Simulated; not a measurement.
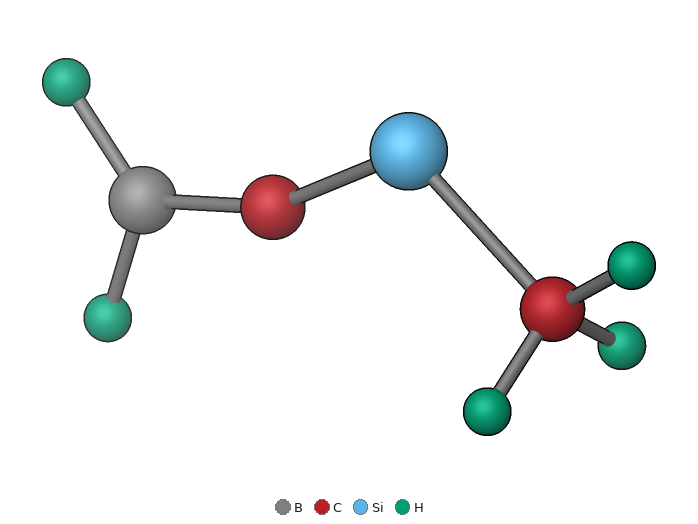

(Drawn from a calculation with the program.)

Ball-and-stick drawing of a structure.

Identify the structure.

Formula C2H5BSi. Coordination, clear cases only: 1 B trigonal planar; 1 Si bent; 1 C tetrahedral.

Timing: the run behind this (9 atoms in its input) took 21 s on 2 threads of Arm Neoverse V2. The host was shared, and the program was a development build.
